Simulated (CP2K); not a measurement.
# GFN1-xTB run of C4H8O (2,3-dimethyloxirane)

What is the energy change on altering one bond length of C4H8O (2,3-dimethyloxirane) at GFN1-xTB? 

Program for the calculation: CP2K 2026.2.

2 further runs of the same task are left out: 1 that didn't finish, 1 set aside as unsound or not needed.

## (1) The system as given

C4H8O has 13 atoms, charge 0, and is taken as a singlet. SMILES: `CC1OC1C`. Geometry: a rough force-field guess.

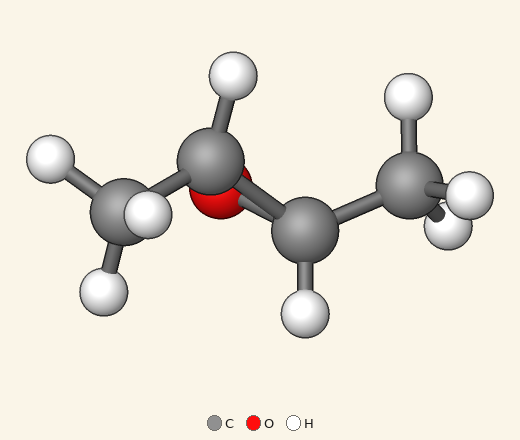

Viewed from a chosen angle; carbon grey, oxygen red, hydrogen white.

## (2) A single-point energy at GFN1-xTB

Input file molecule.xyz:

```xyz
13

C     -1.926900    -0.174800    -0.015400
C     -0.556500    -0.412800    -0.356700
O      0.106800    -1.192100     0.612000
C      0.640200     0.177700     0.467600
C      1.936700     0.315200    -0.105900
H     -2.321600     0.766000    -0.579100
H     -2.576000    -0.977500    -0.308900
H     -2.083000     0.074700     1.035000
H     -0.384500    -0.621600    -1.357800
H      0.345800     0.866500     1.289900
H      2.670700     0.214800     0.726000
H      2.169200    -0.413900    -0.845200
H      1.999600     1.343100    -0.546700
```

Input file run.inp:

```
&FORCE_EVAL
    METHOD QUICKSTEP
    &DFT
        ! Quickstep
        &QS
            METHOD XTB
            EPS_DEFAULT 1.0E-10
            &XTB
                GFN_TYPE TBLITE
                &TBLITE
                    METHOD GFN1
                &END TBLITE
                CHECK_ATOMIC_CHARGES F
            &END XTB
        &END QS
        &POISSON
            PERIODIC NONE
            POISSON_SOLVER ANALYTIC
        &END POISSON
        &SCF
            SCF_GUESS ATOMIC
            EPS_SCF 1.0E-07
            MAX_SCF 150
            ADDED_MOS 4
            &DIAGONALIZATION
                ALGORITHM STANDARD
            &END DIAGONALIZATION
            &MIXING
                METHOD DIRECT_P_MIXING
                ALPHA 0.4
            &END MIXING
        &END SCF
        ! extra output
        &PRINT
            &MOMENTS
                PERIODIC F
                REFERENCE COM
                MAX_MOMENT 1
            &END MOMENTS
            &MO ON
                ENERGIES T
                OCCUPATION_NUMBERS T
                NDIGITS 6
                &EACH
                    QS_SCF 0
                &END EACH
                ADD_LAST NUMERIC
            &END MO
            &HIRSHFELD OFF
            &END HIRSHFELD
        &END PRINT
    &END DFT
    &SUBSYS
        &CELL
            ABC 21.2 18.5 18.6
            PERIODIC NONE
        &END CELL
        &TOPOLOGY
            COORD_FILE_NAME molecule.xyz
            COORD_FILE_FORMAT XYZ
            &CENTER_COORDINATES
            &END CENTER_COORDINATES
        &END TOPOLOGY
    &END SUBSYS
&END FORCE_EVAL

&GLOBAL
    PROJECT_NAME run
    RUN_TYPE ENERGY
    PRINT_LEVEL MEDIUM
&END GLOBAL
```

The run is started by

```sh
$ OMP_NUM_THREADS=1 cp2k.psmp run.inp > run.out
```

The program printed:

```text
CP2K| version string:                                       CP2K version 2026.2
[...]
 GLOBAL| Method name                                                        CP2K
[...]
 GLOBAL| Run type                                                         ENERGY
[...]
                             - Atoms:                                         13
[...]
                             - Spherical basis functions:                     36
[...]
 Number of electrons:                                                         30
[...]
  *** SCF run converged in    12 steps ***
[...]
  Fermi energy:                                                -0.18299340995461
[...]
 TB_DIPOLE| Moment [Debye]         -0.03212709       2.42977943      -1.31075795
 TB_DIPOLE| Derivative [a.u.]       0.00000000       0.00000000       0.00000000
[...]
 ENERGY| Total FORCE_EVAL ( QS ) energy [hartree]            -17.429139055099224
[...]
```

It took 0.42 s on 1 thread of Arm Neoverse N1, shared host; peak memory 0.14 GiB.

## (3) The distorted shape

Input file molecule.xyz:

```xyz
13

C     -1.770801    -0.424299    -1.065797
C     -0.400401    -0.662299    -1.407097
O      0.262899    -1.441599    -0.438397
C      0.796299    -0.071799    -0.582797
C      2.092799     0.065701    -1.156297
H     -2.165501     0.516501    -1.629497
H     -2.419901    -1.226999    -1.359297
H     -2.083000     0.074700     1.035000
H     -0.228401    -0.871099    -2.408197
H      0.501899     0.617001     0.239503
H      2.826799    -0.034699    -0.324397
H      2.325299    -0.663399    -1.895597
H      2.155699     1.093601    -1.597097
```

Input file job.inp:

```
&GLOBAL
  PROJECT_NAME job
  RUN_TYPE ENERGY
  PRINT_LEVEL MEDIUM
&END

&FORCE_EVAL
  METHOD Quickstep
  &DFT
    CHARGE 0
    MULTIPLICITY 1
    &QS
      METHOD XTB
      EPS_DEFAULT 1.0E-10
      &XTB
        GFN_TYPE TBLITE
        &TBLITE
          METHOD GFN1
        &END
        CHECK_ATOMIC_CHARGES F
      &END
    &END
    &POISSON
      PERIODIC NONE
      POISSON_SOLVER ANALYTIC
    &END
    &SCF
      SCF_GUESS ATOMIC
      EPS_SCF 1.0E-07
      MAX_SCF 150
      ADDED_MOS 4
      &DIAGONALIZATION
        ALGORITHM STANDARD
      &END
      &MIXING
        METHOD DIRECT_P_MIXING
        ALPHA 0.4
      &END
    &END
    &PRINT
      &MOMENTS
        PERIODIC F
        REFERENCE COM
        MAX_MOMENT 1
      &END
      &MO ON
        ENERGIES T
        OCCUPATION_NUMBERS T
        NDIGITS 6
        &EACH
          QS_SCF 0
        &END
        ADD_LAST NUMERIC
      &END
      &HIRSHFELD OFF
      &END
    &END
  &END
  &SUBSYS
    &CELL
      ABC [angstrom] 21.2 18.5 19.4
      PERIODIC NONE
    &END
    &TOPOLOGY
      COORD_FILE_NAME molecule.xyz
      COORD_FILE_FORMAT XYZ
      &CENTER_COORDINATES
      &END
    &END
  &END
&END
```

The run is started by

```sh
$ OMP_NUM_THREADS=1 cp2k.psmp job.inp > job.out
```

The program printed:

```text
CP2K| version string:                                       CP2K version 2026.2
[...]
 GLOBAL| Method name                                                        CP2K
[...]
 GLOBAL| Run type                                                         ENERGY
[...]
                             - Atoms:                                         13
[...]
                             - Spherical basis functions:                     36
[...]
 Number of electrons:                                                         30
[...]
  *** SCF run converged in    15 steps ***
[...]
  Fermi energy:                                                -0.36843854510382
[...]
 TB_DIPOLE| Moment [Debye]          0.32757854       2.29505337      -1.79688143
 TB_DIPOLE| Derivative [a.u.]       0.00000000       0.00000000       0.00000000
[...]
 ENERGY| Total FORCE_EVAL ( QS ) energy [hartree]            -17.272454656338819
[...]
```

It took 0.42 s on 1 thread of Arm Neoverse N1, shared host; peak memory 0.14 GiB.

## (4) What came out

Level: GFN1-xTB.

| quantity | value |
| --- | --- |
| first shape: total energy | -17.42914 Eh |
| first shape: dipole moment (from atomic charges alone) | 2.76 D |
| first shape: HOMO energy | -11.94 eV |
| first shape: LUMO energy | -4.08 eV |
| first shape: HOMO–LUMO gap | 7.86 eV |
| distorted shape: total energy | -17.27245 Eh |
| distorted shape: dipole moment (from atomic charges alone) | 2.93 D |
| distorted shape: HOMO energy | -11.62 eV |
| distorted shape: LUMO energy | -9.13 eV |
| distorted shape: HOMO–LUMO gap | 2.49 eV |
| energy change with the C1–H8 bond stretched from 1.091 to 2.182 Å | 4.264 eV |

One bond (distorted shape) is far stretched, which a spin-restricted single reference describes badly. With the C1–H8 bond stretched from 1.091 to 2.182 Å the energy rises by 4.26 eV (411 kJ/mol). The first shape isn't relaxed at this level, so the change isn't measured from a minimum. A restricted reference can't describe the breaking bond well at this length. The dipole (first shape) comes from point charges on the atoms alone, without atomic dipoles, so it is partial. The dipole (distorted shape) comes from point charges on the atoms alone, without atomic dipoles, so it is partial.
